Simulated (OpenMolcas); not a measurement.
**CH3FSi (SMILES C[Si]F) at CCSD/pcseg-0**

What is the energy change on altering one bond length of CH3FSi at CCSD/pcseg-0? 

The calculation is run with OpenMolcas 26.06.

4 further runs of the same task are left out: 1 that didn't finish, 3 set aside as unsound or not needed.

### 1 The system as given

CH3FSi: 6 atoms, total charge 0, spin state singlet. As SMILES, `C[Si]F`. The coordinates come from a GFN2-xTB relaxation.

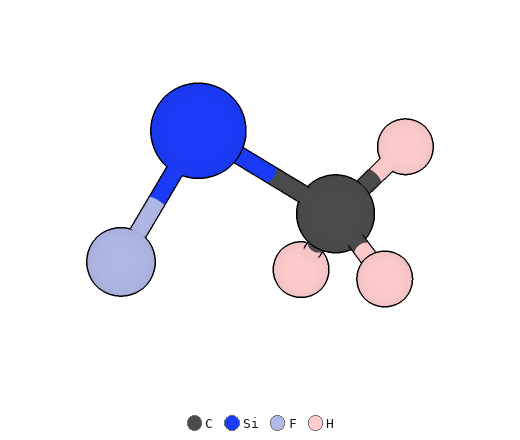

The structure, seen from a chosen angle (carbon dark grey, silicon blue, fluorine light blue, hydrogen pink).

### 2 A single-point energy at CCSD/pcseg-0

The input, coord.xyz:

```xyz
6

C     -0.334580     0.391580    -0.173470
Si     0.449270    -0.574520     1.276010
F      1.365840    -1.580060     0.338520
H     -1.013770     1.169360     0.169960
H      0.432490     0.868890    -0.784720
H     -0.899260    -0.275250    -0.826300
```

The input, test.inp:

```
&gateway
  baslib=$CurrDir
  coord=coord.xyz
  basis=pcseg-0
  group=NoSym

&seward

&scf
  prorbitals=0

&rasscf
  fileorb=$Project.ScfOrb
  spin=1
  nactel=0 0 0
  inactive=16
  ras2=0
  outorbitals=Canonical
  orblisting=Nothing

&motra
  jobiph
  frozen=7

&ccsdt
  ccsd
  iterations=50
  extrapolation=5 4
```

The basis set pcseg-0 is read from a file made from the Basis Set Exchange's data (not shown).

Command:

```
$ export MOLCAS_MEM=1860
$ pymolcas test.inp > test.log
```

Log:

```text
--- Start Module: gateway ---
[...]
--- Stop Module: gateway /rc=_RC_ALL_IS_WELL_ ---
[...]
      Basis functions           37
[...]
       Convergence after  11 Iterations
[...]
::    Total SCF energy                               -427.2263998783
[...]
      Total spin, S                                     0.0000000000
[...]
      Number of active orbitals                  0
[...]
      Spin quantum number                      0.0
[...]
      Active orbitals                            0
[...]
      Number of CSFs                             1
[...]
      Number of root(s) required                 1
[...]
      Convergence after  4 iterations
[...]
      Natural orbitals and occupation numbers for root  1
      ************************************************************************************************************************
      *                                                    Final results                                                     *
      ************************************************************************************************************************
[...]
::    RASSCF root number  1 Total energy:   -427.22639988
[...]
      Total electronic charge=   32.000000
      Total            charge=   -0.000000
[...]
      Dipole Moment (debye):
      Origin of the operator (angstrom)=    0.5324   -0.6390    0.6225
                   X= -1.2206E+00               Y=  1.3837E+00               Z=  2.6559E-01           Total=  1.8641E+00
      Quadrupole Moment (debye*angstrom):
[...]
--- Start Module: motra ---
[...]
      *** WARNING: Default frozen orbitals is overwritten by user input.
      *** Default values:   4
[...]
--- Stop Module: motra /rc=_RC_ALL_IS_WELL_ ---
--- Start Module: ccsdt ---
[...]
      Convergence after                    14  Iterations
      Total energy (diff) :    -427.50575598       0.00000005
[...]
--- Stop Module: ccsdt /rc=_RC_ALL_IS_WELL_ ---
[...]
```

It took 6 s on 1 thread of Intel Xeon Platinum 8259CL at 2.50GHz (Skylake/Cascade Lake), shared host; peak memory 0.37 GiB.

### 3 The distorted shape, same level

The input, coord.xyz:

```xyz
6

C     -0.242939     0.291044    -0.267203
Si     0.540911    -0.675056     1.182277
F      1.365840    -1.580060     0.338520
H     -0.922129     1.068824     0.076227
H      0.524131     0.768354    -0.878453
H     -0.807619    -0.375786    -0.920033
```

The input, test.input:

```
* CH3FSi CCSD

&GATEWAY
  BasLib=$CurrDir
  Coord=coord.xyz
  Basis=pcseg-0
  Group=NoSym

&SEWARD

&SCF
  PrOrbitals=0

&RASSCF
  FileOrb=$Project.ScfOrb
  Spin=1
  Nactel=0 0 0
  Inactive=16
  Ras2=0
  OutOrbitals=Canonical
  OrbListing=Nothing

&MOTRA
  JobIph
  Frozen=7

&CCSDT
  CCSD
  Iterations=50
  Extrapolation=5 4
```

The basis set pcseg-0 is read from a file made from the Basis Set Exchange's data (not shown).

Command:

```
$ export MOLCAS_MEM=1860
$ pymolcas test.input > test.log
```

Log:

```text
--- Start Module: gateway ---
[...]
--- Stop Module: gateway /rc=_RC_ALL_IS_WELL_ ---
[...]
      Basis functions           37
[...]
       Convergence after  10 Iterations
[...]
::    Total SCF energy                               -427.2013550053
[...]
      Total spin, S                                     0.0000000000
[...]
      Number of active orbitals                  0
[...]
      Spin quantum number                      0.0
[...]
      Active orbitals                            0
[...]
      Number of CSFs                             1
[...]
      Number of root(s) required                 1
[...]
      Convergence after  4 iterations
[...]
      Natural orbitals and occupation numbers for root  1
      ************************************************************************************************************************
      *                                                    Final results                                                     *
      ************************************************************************************************************************
[...]
::    RASSCF root number  1 Total energy:   -427.20135501
[...]
      Total electronic charge=   32.000000
      Total            charge=   -0.000000
[...]
      Dipole Moment (debye):
      Origin of the operator (angstrom)=    0.5960   -0.7087    0.5575
                   X= -7.2699E-01               Y=  8.3081E-01               Z= -2.8032E-04           Total=  1.1040E+00
      Quadrupole Moment (debye*angstrom):
[...]
--- Start Module: motra ---
[...]
      *** WARNING: Default frozen orbitals is overwritten by user input.
      *** Default values:   4
[...]
--- Stop Module: motra /rc=_RC_ALL_IS_WELL_ ---
--- Start Module: ccsdt ---
[...]
      Convergence after                    13  Iterations
      Total energy (diff) :    -427.47708566      -0.00000002
[...]
--- Stop Module: ccsdt /rc=_RC_ALL_IS_WELL_ ---
[...]
```

Wall time 5.7 s (1 thread of Intel Xeon Platinum 8259CL at 2.50GHz (Skylake/Cascade Lake), shared host); peak memory 0.37 GiB.

### 4 Outcome

At CCSD/pcseg-0, 7 core orbitals frozen:

```
                                                          quantity          value
                                         first shape: total energy  -427.50576 Eh
                   first shape: dipole moment (mean-field density)         1.86 D
                  first shape: HOMO energy (Hartree–Fock orbitals)       -9.42 eV
                  first shape: LUMO energy (Hartree–Fock orbitals)        0.97 eV
                first shape: HOMO–LUMO gap (Hartree–Fock orbitals)       10.40 eV
          first shape: correlation energy (7 core orbitals frozen)     -279.4 mEh
                                     distorted shape: total energy  -427.47709 Eh
               distorted shape: dipole moment (mean-field density)         1.10 D
              distorted shape: HOMO energy (Hartree–Fock orbitals)       -9.13 eV
              distorted shape: LUMO energy (Hartree–Fock orbitals)        1.35 eV
            distorted shape: HOMO–LUMO gap (Hartree–Fock orbitals)       10.48 eV
      distorted shape: correlation energy (7 core orbitals frozen)     -275.7 mEh
energy change with the Si2–F3 bond shortened from 1.652 to 1.487 Å       0.780 eV
```

With the Si2–F3 bond shortened from 1.652 to 1.487 Å the energy rises by 0.78 eV (18.0 kcal/mol). The first shape isn't relaxed at this level, so the change isn't measured from a minimum.
